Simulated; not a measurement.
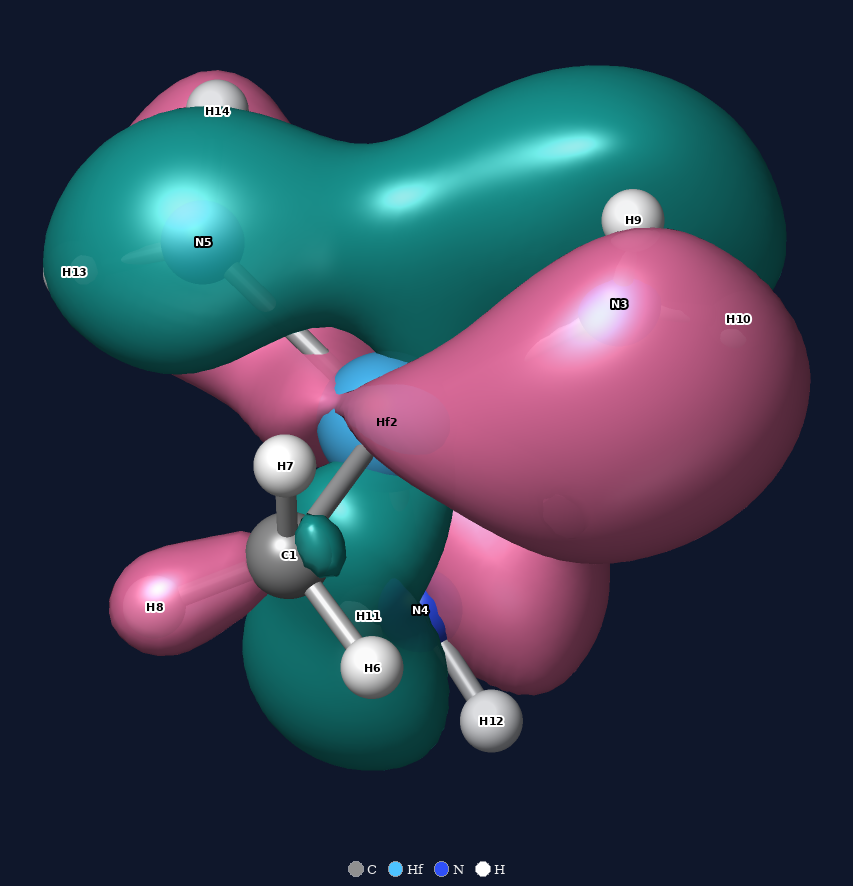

The picture shows: CH₉HfN₃ (SMILES [CH3][Hf]([NH2])([NH2])[NH2]). The HOMO−1 at ±0.06 Å⁻³ᐟ² (teal and pink are the two phases), seen at an oblique angle.

Geometry: PBE0-D4/def2-SVP; core potentials replace the inner electrons of Hf.

Level of theory: isolated molecule in a Gaussian basis; Kohn-Sham density functional theory, functional PBE0.

Input file:

```
crystal:
  periodic: [false, false, false]
  atoms:
    - {symbol: C, position_ang: [-1.542658, 1.228708, -0.018282]}
    - {symbol: Hf, position_ang: [0.173548, -0.210288, 0.050345]}
    - {symbol: N, position_ang: [1.502893, 0.491036, 1.431171]}
    - {symbol: N, position_ang: [-0.576380, -2.029758, 0.592127]}
    - {symbol: N, position_ang: [1.000036, -0.268059, -1.815053]}
    - {symbol: H, position_ang: [-2.134143, 1.214083, 0.915973]}
    - {symbol: H, position_ang: [-1.205603, 2.271601, -0.165144]}
    - {symbol: H, position_ang: [-2.243971, 1.001763, -0.842564]}
    - {symbol: H, position_ang: [1.876234, 1.439263, 1.415167]}
    - {symbol: H, position_ang: [1.875126, 0.023822, 2.254145]}
    - {symbol: H, position_ang: [-0.501028, -2.920954, 0.108116]}
    - {symbol: H, position_ang: [-1.155415, -2.171721, 1.418742]}
    - {symbol: H, position_ang: [0.461365, -0.453407, -2.660150]}
    - {symbol: H, position_ang: [1.961351, -0.085957, -2.092285]}
basis:
  gaussian:
    orbitals: def2-SVPD
hamiltonian:
  xc: pbe0
output: {forces: true, orbitals: {seedname: orbitals}}
```

Command:

```sh
dft run input.yaml --threads 2 --pin off --max-ram 6090MiB --events-out events.jsonl --progress --plain --runs-dir runs
```

What is the character of this orbital?

Its weight (Hirshfeld) is mainly on N3 (about 25 %), N4 (about 25 %), N5 (about 25 %) and Hf2 (about 15 %); largely a combination of lone pairs on N3, N4 and N5. Its energy is −7.33 eV.

Timing: the run behind this (14 atoms in its input) took 7.5 s on 2 threads of Arm Neoverse V2. The host was shared, and the program was a development build.
